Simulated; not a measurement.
# HfH3: from a guess to a relaxed structure, part 2 of 2

Aim: relax a trial structure of HfH3 and see where it ends.

DFT PBE, scalar-relativistic, plane waves, PAW. The steps go on from the part before.

## Step 4: Final relaxation

The end of the coarse run is made exact in the group found at a tolerance of 0.06 Å and reduced to its primitive cell.

Input file input.yaml:

```yaml
crystal:
  lattice:
    - [3.4445421133, 0.0, 0.0]
    - [-1.7222710567, 2.9830609745, 0.0]
    - [0.0, 0.0, 3.8300112068]
  atoms:
    - { symbol: Hf, position: [0.0, 0.0, 0.0] }
    - { symbol: H, position: [0.3333333333, 0.6666666667, 0.0] }
    - { symbol: H, position: [0.6666666667, 0.3333333333, 0.0] }
    - { symbol: H, position: [0.0, 0.0, 0.5] }
basis:
  ecutwfc: 420
kpoints:
  mp_grid: { grid: [15, 15, 12] }
hamiltonian:
  xc: pbe
scf:
  occupations: { method: gaussian, width: 0.1 }
output:
  forces: true
  stress: true
  eigenvalues: true
  write_density: true
  write_potential: true
  elf: true
  volumetric_format: npy
relax:
  adjacent_minimum: "off"
  f_tol: 0.01
  max_steps: 80
  cell: { stress_tol: 0.05 }
```

Launch:

```sh
dft run input.yaml --threads 1 --pin off --max-ram 2048MiB --backend cpu --events-out ev --progress --plain --runs-dir out
```

Output:

```text
Warning: RAYON_NUM_THREADS=1 ignored (pool sized by the plan → 1); use --threads N
Engine: dft, aarch64-unknown-linux-gnu
Pseudopotentials: kind: paw
Pseudopotential: Hf, paw, valence charge 26, recommended cutoff 420 eV (normal), Hf.paw
Pseudopotential: H, paw, valence charge 1, recommended cutoff 420 eV (normal), H.paw
Functional definition: PBE
  parameter kappa = 0.804
  parameter beta = 0.06672455060314922
  exchange = pbe_x(kappa = kappa, mu = beta*pi^2/3)
  correlation = pbe_c(beta = beta)
Crystal: 4 atoms, lattice volume = 39.354 Å³
Basis set: ecut = 420 eV, 781 PW (Γ), exchange–correlation on 48×48×54 points (8 copies of the dense FFT grid, shifted against one another)
Bands: 19, of which v1, the nominal top of the filled ones, is band 15 counted from 1 (14 counted from 0)
Symmetry: 24 space group operations
Space group: P6/mmm (ITA 191), of the structure as read, at distance tolerance 3.4e-5 Å
k-points: 189 of 2700
Non-local potential: Hf, projectors of the file, l = 0: 3, l = 1: 2, l = 2: 2, l = 3: 3
Non-local potential: H, projectors of the file, l = 0: 2, l = 1: 1
PAW form: soft (Blöchl's): semilocal exchange-correlation on the pseudo side does not see the compensation charge
PAW one-centre angular grid: Hf, 590 points (default); XC on 64 Gauss nodes
PAW one-centre angular grid: H, 110 points (default); XC on 64 Gauss nodes
Initial density: superposition of atomic densities (neutral atoms: chi_scale 0, normalization atom), corrected by the library's trained network
Initial wavefunctions: pseudopotential atomic-orbital guess
Functional: x = pbe(κ = 0.804, μ = 0.2195149727645171), c = pbe(β = 0.06672455060314922)
SCF iter   1: F=—  HF=-15769.676325 eV  |F-HF|=—  |Δ(HF+E_count)|=         —  Δρ=6.34e-3  dr2=2.49e-2  ethr=1.77e-3  ⟨swp⟩=3.9  Hψ=13941  notcnv=0
preconditioner: auto → LDOS  [metal: Δε(μ)=0.012 eV  Ē_g=13.549 eV  σ=0.100 eV  W_gap=0.07  n_scr=8 (ndim 8)  ℏωp=27.1 eV  f_vac=0.019  D(μ)=1.17/eV (n_scr^D=8)  β→1.0]
SCF iter   2: F=—  HF=-15769.670334 eV  |F-HF|=—  |Δ(HF+E_count)|=   5.99e-3  Δρ=2.51e-3  dr2=2.08e-3  ethr=8.59e-5  ⟨swp⟩=2.7  Hψ=7810  notcnv=0  defer=30
SCF iter   3: F=—  HF=-15769.671441 eV  |F-HF|=—  |Δ(HF+E_count)|=   1.11e-3  Δρ=1.79e-3  dr2=1.29e-3  ethr=7.18e-6  ⟨swp⟩=2.0  Hψ=6291  notcnv=0  defer=33
SCF iter   4: F=—  HF=-15769.669995 eV  |F-HF|=—  |Δ(HF+E_count)|=   1.45e-3  Δρ=3.38e-4  dr2=2.81e-5  ethr=4.45e-6  ⟨swp⟩=2.0  Hψ=6636  notcnv=0  defer=31
SCF iter   5: F=—  HF=-15769.669937 eV  |F-HF|=—  |Δ(HF+E_count)|=   5.86e-5  Δρ=5.19e-5  dr2=7.14e-7  ethr=9.68e-8  ⟨swp⟩=2.0  Hψ=6246  notcnv=0  defer=34
SCF iter   6: F=-15769.669958 eV  HF=-15769.669958 eV  |F-HF|=4.12e-9  |Δ(HF+E_count)|=   2.10e-5  Δρ=6.04e-6  dr2=7.79e-9  ethr=3.45e-10  ⟨swp⟩=10.1  Hψ=30336  notcnv=0
SCF 1 converged in 6 iterations: F = -15769.669958 eV  dr2 = 7.79e-9
relax step   1: F+E_penalty+E_count = -15769.66995760 eV  Δ(F+E_penalty+E_count) = +0.000e0 eV  max|allowed force component| = 1.825e-18 eV/Å  Δτ_max = 0.0000 Å  P = +0.116 GPa  Ω = 39.354 Å³  (6 SCF iters, dr2 threshold 1.00e-7 eV, accepted)
Crystal: 4 atoms, lattice volume = 39.425 Å³
Basis set: ecut = 420 eV, 775 PW (Γ), exchange–correlation on 48×48×54 points (8 copies of the dense FFT grid, shifted against one another)
Initial density: handed on by an earlier stage of this run
Initial wavefunctions: those handed on with the density
iter 1 solved again at ethr=4.36e-6 eV; its pass at ethr=3.10e-3 eV (dr2=1.26e-3 eV) is discarded
SCF iter   1: F=—  HF=-15769.670863 eV  |F-HF|=—  |Δ(HF+E_count)|=         —  Δρ=2.04e-3  dr2=1.44e-3  ethr=4.36e-6  ⟨swp⟩=2.0  Hψ=19974  notcnv=0
preconditioner: auto → LDOS  [metal: Δε(μ)=0.014 eV  Ē_g=13.443 eV  σ=0.100 eV  W_gap=0.08  n_scr=8 (ndim 8)  ℏωp=27.1 eV  f_vac=0.034  D(μ)=1.06/eV (n_scr^D=8)  β→1.0]
SCF iter   2: F=—  HF=-15769.670411 eV  |F-HF|=—  |Δ(HF+E_count)|=   4.51e-4  Δρ=4.09e-4  dr2=3.94e-5  ethr=4.36e-6  ⟨swp⟩=2.0  Hψ=4279  notcnv=0
SCF iter   3: F=—  HF=-15769.670426 eV  |F-HF|=—  |Δ(HF+E_count)|=   1.43e-5  Δρ=1.12e-4  dr2=2.76e-6  ethr=1.36e-7  ⟨swp⟩=2.0  Hψ=6348  notcnv=0
SCF iter   4: F=—  HF=-15769.670421 eV  |F-HF|=—  |Δ(HF+E_count)|=   5.05e-6  Δρ=4.11e-5  dr2=7.11e-7  ethr=1.38e-9  ⟨swp⟩=10.7  Hψ=33043  notcnv=0
SCF iter   5: F=-15769.670421 eV  HF=-15769.670421 eV  |F-HF|=2.21e-8  |Δ(HF+E_count)|=   7.62e-8  Δρ=1.29e-5  dr2=7.81e-8  ethr=1.38e-9  ⟨swp⟩=9.2  Hψ=26749  notcnv=0
SCF 2 converged in 5 iterations: F = -15769.670421 eV  dr2 = 7.81e-8
  Residual-converged pass: ⟨swp⟩=1.0  Hψ=4349  notcnv=0  max |occ|·‖R‖ = 7.1e-9 eV (tolerance 1.0e-8 eV)  dr2=7.81e-8  dr2_onsite=1.74e-8  max |Δocc| = 6.0e-10
relax step   2: F+E_penalty+E_count = -15769.67042059 eV  Δ(F+E_penalty+E_count) = -4.630e-4 eV  max|allowed force component| = 2.349e-19 eV/Å  Δτ_max = 0.0000 Å  P = -0.259 GPa  Ω = 39.425 Å³  energy of the carried Pulay correction = -1.365e-4 eV  (5 SCF iters, dr2 threshold 4.00e-7 eV, accepted)
Crystal: 4 atoms, lattice volume = 39.355 Å³
iter 1 solved again at ethr=7.99e-7 eV; its pass at ethr=3.10e-3 eV (dr2=2.32e-4 eV) is discarded
SCF iter   1: F=—  HF=-15769.671769 eV  |F-HF|=—  |Δ(HF+E_count)|=         —  Δρ=9.13e-4  dr2=2.90e-4  ethr=7.99e-7  ⟨swp⟩=2.4  Hψ=19490  notcnv=0
preconditioner: auto → LDOS  [metal: Δε(μ)=0.010 eV  Ē_g=13.445 eV  σ=0.100 eV  W_gap=0.06  n_scr=8 (ndim 8)  ℏωp=27.1 eV  f_vac=0.035  D(μ)=1.10/eV (n_scr^D=8)  β→1.0]
SCF iter   2: F=—  HF=-15769.671701 eV  |F-HF|=—  |Δ(HF+E_count)|=   6.84e-5  Δρ=2.00e-4  dr2=9.81e-6  ethr=7.99e-7  ⟨swp⟩=2.0  Hψ=4364  notcnv=0
SCF iter   3: F=—  HF=-15769.671701 eV  |F-HF|=—  |Δ(HF+E_count)|=   5.81e-7  Δρ=9.02e-5  dr2=1.92e-6  ethr=1.38e-9  ⟨swp⟩=11.2  Hψ=33609  notcnv=0
SCF iter   4: F=-15769.671697 eV  HF=-15769.671697 eV  |F-HF|=7.26e-8  |Δ(HF+E_count)|=   3.68e-6  Δρ=2.03e-5  dr2=1.42e-7  ethr=1.38e-9  ⟨swp⟩=9.6  Hψ=30473  notcnv=0
SCF 3 converged in 4 iterations: F = -15769.671697 eV  dr2 = 1.42e-7
relax step   3: F+E_penalty+E_count = -15769.67169733 eV  Δ(F+E_penalty+E_count) = -1.277e-3 eV  max|allowed force component| = 5.782e-19 eV/Å  Δτ_max = 0.0000 Å  P = -0.009 GPa  Ω = 39.355 Å³  energy of the carried Pulay correction = -2.316e-5 eV  (4 SCF iters, dr2 threshold 4.00e-7 eV, accepted)
Initial wavefunctions: pseudopotential atomic-orbital guess (no wavefunctions were taken with the density)
iter 1 solved again at ethr=2.02e-8 eV; its pass at ethr=3.10e-3 eV (dr2=5.86e-6 eV) is discarded
SCF iter   1: F=—  HF=-15769.671705 eV  |F-HF|=—  |Δ(HF+E_count)|=         —  Δρ=3.05e-5  dr2=1.54e-7  ethr=2.02e-8  ⟨swp⟩=3.3  Hψ=24932  notcnv=0
preconditioner: auto → LDOS  [metal: Δε(μ)=0.010 eV  Ē_g=13.447 eV  σ=0.100 eV  W_gap=0.06  n_scr=8 (ndim 8)  ℏωp=27.1 eV  f_vac=0.034  D(μ)=1.10/eV (n_scr^D=8)  β→1.0]
SCF iter   2: F=—  HF=-15769.671726 eV  |F-HF|=—  |Δ(HF+E_count)|=   2.09e-5  Δρ=1.26e-5  dr2=6.58e-8  ethr=5.30e-10  ⟨swp⟩=2.0  Hψ=6347  notcnv=0
SCF iter   3: F=—  HF=-15769.671726 eV  |F-HF|=—  |Δ(HF+E_count)|=   6.55e-8  Δρ=6.66e-6  dr2=1.01e-8  ethr=2.27e-10  ⟨swp⟩=2.0  Hψ=6357  notcnv=0
SCF iter   4: F=—  HF=-15769.671726 eV  |F-HF|=—  |Δ(HF+E_count)|=   1.14e-8  Δρ=1.70e-6  dr2=9.62e-10  ethr=3.48e-11  ⟨swp⟩=2.0  Hψ=6224  notcnv=0
SCF iter   5: F=-15769.671726 eV  HF=-15769.671726 eV  |F-HF|=9.09e-12  |Δ(HF+E_count)|=  3.38e-10  Δρ=3.35e-7  dr2=3.89e-11  ethr=1.00e-12  ⟨swp⟩=4.7  Hψ=18984  notcnv=0
SCF 4 converged in 5 iterations: F = -15769.671726 eV  dr2 = 3.89e-11
relax step   4: F+E_penalty+E_count = -15769.67172615 eV  Δ(F+E_penalty+E_count) = -2.882e-5 eV  max|allowed force component| = 1.138e-18 eV/Å  Δτ_max = 0.0000 Å  P = -0.009 GPa  Ω = 39.355 Å³  stress off target by 3.39e-2 GPa  SCF on the basis re-selected at this cell (its energy is not comparable with the rows above)  (5 SCF iters)
basis re-selected at this cell: Δ(F+E_penalty+E_count) = -2.882e-5 eV, ΔP = -0.000 GPa vs the last step (what re-selecting the basis moved, of the pressure what is left beyond the Pulay correction that the steps carried, after the strain that the cell walked since its last selection, with what the two solves' SCF thresholds leave and, on support functions, any second-order correction that the steps lacked; it is no measure of the basis error at this ecutwfc). This SCF's stress stands 3.39e-2 GPa from its target on what of the cell is left free (relax.cell.stress_tol is 5.00e-2 GPa) and its largest allowed force component is 1.14e-18 eV/Å (relax.f_tol is 1.00e-2 eV/Å): within both
SCF converged after 5 iterations
Free energy (F): -15769.671726 eV
Harris-Foulkes:  -15769.671726 eV  (|F-HF|=9.09e-12)
Internal energy: -15769.666221 eV  (E = F + TS)
E sigma→0 (E₀):  -15769.668974 eV
Entropy (-TS):   -0.005505 eV (-1.376 meV/atom)
Fermi energy:    11.421843 eV
--- Per-component energies (eV) ---
  E_band       = -196.963317
  E_kinetic    = 463.292634
  E_local      = -6590.582345  (includes V_loc(G=0)·N_el)
  E_nonlocal   = -1239.923932
  E_hartree    = 3023.716743
  E_xc         = -326.559490
  E_vxc        = -300.558835  (∫ρ·V_xc dr)
  E_paw        = -6928.205927  (= ΣΔE_a)
  E_vpaw       = 1423.379797  (= ΣTr[D̂ρ^β])
  E_aug_tail   = -0.003871  (compensation charges beyond the density's cutoff)
  E_ewald      = -4171.400034
  E_smearing   = -0.005505  (= −TS)
  E_closure    = -0.000000  (closes the sum)
  Σ components = -15769.671726   (vs F -15769.671726, Δ=0.00e0)
--- Forces (eV/Å), atoms counted from 1 ---
  atom   1  Hf     0.00000000     0.00000000     0.00000000
  atom   2  H     -0.00000000     0.00000000     0.00000000
  atom   3  H      0.00000000     0.00000000     0.00000000
  atom   4  H      0.00000000    -0.00000000     0.00000000
  max |Σ_I F_I| component: 3.61e-19 eV/Å
--- Stress (GPa, compression-positive) ---
        0.003856       0.000000       0.000000
        0.000000       0.003856       0.000000
        0.000000       0.000000      -0.033896
  P = ⅓ Tr σ = -0.0087 GPa (-0.087 kbar)
--- Band table (eV; the first three rows and the last of 189) ---
  k-point 0: bands = ["-51.4422", "-20.0110", "-20.0101", "-20.0101", "-1.4665", "-1.3864", "-1.3864", "-1.3808", "-1.3730", "-1.3716", "-1.3716", "1.2868", "5.4343", "11.2630", "11.2787", "11.2787", "14.6747", "14.6747", "16.3829"]
  k-point 1: bands = ["-51.4421", "-20.0182", "-20.0098", "-20.0098", "-1.4665", "-1.3864", "-1.3864", "-1.3829", "-1.3730", "-1.3712", "-1.3712", "1.3252", "5.5174", "11.2724", "11.2884", "11.2884", "14.6029", "14.6029", "16.0553"]
  k-point 2: bands = ["-51.4417", "-20.0378", "-20.0090", "-20.0090", "-1.4664", "-1.3886", "-1.3867", "-1.3867", "-1.3730", "-1.3703", "-1.3703", "1.4297", "5.7581", "11.2956", "11.3151", "11.3151", "14.4175", "14.4175", "15.3726"]
  k-point 188: bands = ["-51.4239", "-20.2342", "-20.2342", "-20.0762", "-1.4100", "-1.3977", "-1.3937", "-1.3866", "-1.3866", "-1.3832", "-1.3832", "5.9601", "5.9601", "8.9979", "10.6250", "10.6250", "13.9305", "14.7300", "17.5615"]
--- Relaxed structure (3 steps of the walk, 3 accepted, 1 SCFs on fresh bases) ---
  F+E_penalty+E_count = -15769.67172615 eV   max|allowed force component| = 1.138e-18 eV/Å   (the final SCF, on the basis selected at the relaxed cell)
  cell:  # Å, volume = 39.3551 Å³
    - [3.4550757814243696, 2.8955720765238233e-11, 0.0]
    - [-1.7275378907372614, 2.9921833986993964, 0.0]
    - [0.0, 0.0, 3.8067571628739594]
  atoms:
    - { symbol: Hf, position: [4.0879622615888635e-35, -6.573912028982821e-35, 0.0] }
    - { symbol: H, position: [0.3333333333333333, 0.6666666666666669, 0.0] }
    - { symbol: H, position: [0.6666666666666667, 0.3333333333333333, 0.0] }
    - { symbol: H, position: [4.3836782994522507e-35, -6.506659732014395e-35, 0.5] }
```

It took 38 s on 1 thread of Arm Neoverse V1, shared host; peak memory 0.42 GiB.

Relaxation path:

| step | E - E(step 1) (eV/cell) | largest force component (eV/Å) | pressure (GPa) | volume (Å³) |
| --- | --- | --- | --- | --- |
| 1 | 0.0000 | 0.0000 | 0.12 | 39.35 |
| 2 | -0.0005 | 0.0000 | -0.26 | 39.42 |
| 3 | -0.0017 | 0.0000 | -0.01 | 39.36 |
| 4 | -0.0018 | 0.0000 | -0.01 | 39.36 |

Step 1 is the start. Step 4 repeats the geometry before it on a plane-wave basis chosen anew for that cell, so its energy need not be comparable with the rows above.

|  | before | after | change |
| --- | --- | --- | --- |
| a (Å) | 3.445 | 3.455 | +0.3 % |
| b (Å) | 3.445 | 3.455 | +0.3 % |
| c (Å) | 3.830 | 3.807 | -0.6 % |
| volume (Å³/atom) | 9.84 | 9.84 | 0.0 % |
| shortest distance (Å) | 1.915 | 1.903 | -0.6 % |
| space group (0.01 Å) | P6/mmm | P6/mmm | same |

Forces and stress were held to the start's 24 operations: a distortion of lower symmetry was not tested.

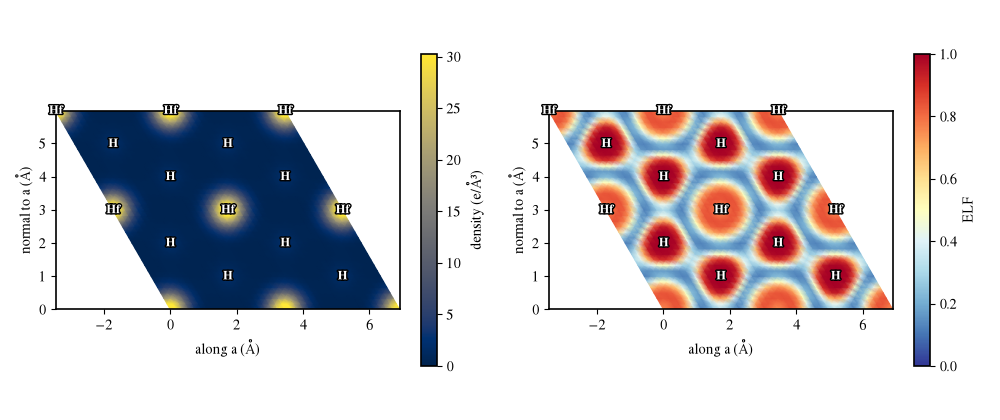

Density (left) and ELF (right) in a lattice plane of the grid's cell (edges 3.46 and 3.46 Å, at 0.000 of the third edge), which holds Hf and H. Only atoms in the plane are labelled; the density scale stops at 30.25 e/Å³. Both are smooth fields of the valence electrons: close to the nuclei they are not physical.

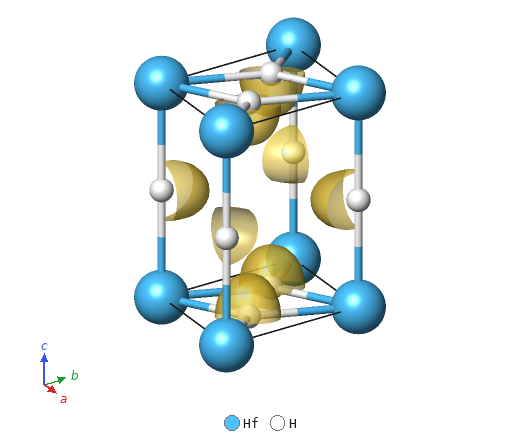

Surface of ELF = 0.85, drawn in one cell.

The highest ELF values outside the cores: 1.00 at H.

## Step 5: Variant: ecutwfc 58.8 Ry, chi_scale 0.3

Input file input.yaml:

```yaml
crystal:
  lattice:
    - [3.4550757814, 0.0, 0.0]
    - [-1.7275378907, 2.9921833987, 0.0]
    - [0.0, 0.0, 3.8067571629]
  atoms:
    - { symbol: Hf, position: [0.0, 0.0, 0.0] }
    - { symbol: H, position: [0.3333333333, 0.6666666667, 0.0] }
    - { symbol: H, position: [0.6666666667, 0.3333333333, 0.0] }
    - { symbol: H, position: [0.0, 0.0, 0.5] }
basis:
  ecutwfc: "58.8 Ry"
kpoints:
  mp_grid: { grid: [15, 15, 12] }
hamiltonian:
  xc: pbe
scf:
  occupations: { method: gaussian, width: 0.1 }
  initial_density: { chi_scale: 0.3 }
output:
  forces: true
  eigenvalues: true
  stress: true
```

Launch:

```sh
dft run input.yaml --threads 1 --pin off --max-ram 2048MiB --backend cpu --events-out ev --progress --plain --runs-dir out
```

Output, cut to the lines that bear on the results:

```text
Warning: RAYON_NUM_THREADS=1 ignored (pool sized by the plan → 1); use --threads N
[...]
[... 4 set-up lines as earlier in the session ...]
[...]
Crystal: 4 atoms, lattice volume = 39.355 Å³
Basis set: ecut = 800.0147556320471 eV, 2003 PW (Γ), exchange–correlation on 64×64×72 points (8 copies of the dense FFT grid, shifted against one another)
Bands: 19, of which v1, the nominal top of the filled ones, is band 15 counted from 1 (14 counted from 0)
[... 2 set-up lines as earlier in the session ...]
k-points: 189 of 2700
[...]
SCF converged after 8 iterations
Free energy (F): -15769.680394 eV
[...]
E sigma→0 (E₀):  -15769.677645 eV
Entropy (-TS):   -0.005497 eV (-1.374 meV/atom)
Fermi energy:    11.421101 eV
[...]
--- Forces (eV/Å), atoms counted from 1 ---
  atom   1  Hf    -0.00000000    -0.00000000     0.00000000
  atom   2  H     -0.00000000     0.00000000    -0.00000000
  atom   3  H     -0.00000000    -0.00000000     0.00000000
  atom   4  H      0.00000000     0.00000000     0.00000000
[...]
--- Stress (GPa, compression-positive) ---
       -0.038074       0.000000       0.000000
        0.000000      -0.038074       0.000000
        0.000000      -0.000000      -0.044896
  P = ⅓ Tr σ = -0.0403 GPa (-0.403 kbar)
--- Band table (eV; the first three rows and the last of 189) ---
  k-point 0: bands = ["-51.4435", "-20.0117", "-20.0106", "-20.0106", "-1.4772", "-1.3972", "-1.3972", "-1.3917", "-1.3839", "-1.3825", "-1.3825", "1.2867", "5.4338", "11.2608", "11.2781", "11.2781", "14.6745", "14.6745", "16.3811"]
[...]
```

Wall time 24 s (1 thread of Arm Neoverse V1, shared host); peak memory 0.53 GiB.

```csv
run,ending,energy change,pressure (GPa),gap (eV),force (eV/Å),cycles,time
step 4,converged,0,0.0,0.00,0.00,-,38 s
variant,converged,-2.2 meV/atom,0.0,0.00,0.00,8,24 s
```

Changing the cutoff and start moves the energy by -2.2 meV/atom. More plane waves (800.015 against 420 eV) lower the energy, so the reference carries about that much basis error.

## Step 6: What came out

What follows sums up all 2 parts. Changes of volume or cell count from the first structure of part 1.

| quantity | value |
| --- | --- |
| symmetry at the end (tolerance 0.05 Å) | space group P6/mmm (No. 191) |
| conventional cell | a = 3.455 Å, b = 3.455 Å, c = 3.807 Å, α = 90.00°, β = 90.00°, γ = 120.00° |
| volume | 9.84 Å³/atom |
| energy over the elements (uncorrected; H, N, O, F and Cl as molecules) | -0.17 eV/atom |
| gap on the mesh | none (metal) |

The space group P6/mmm (No. 191) is kept, and the volume per atom shrinks by 10.5 % from the first guess. A negative formation energy is needed for stability but isn't enough; other structures and compounds were not set against it here. No finished test with a distortion of lower symmetry is shown, so the end may be a saddle point. The runs treat Hf without spin-orbit coupling.
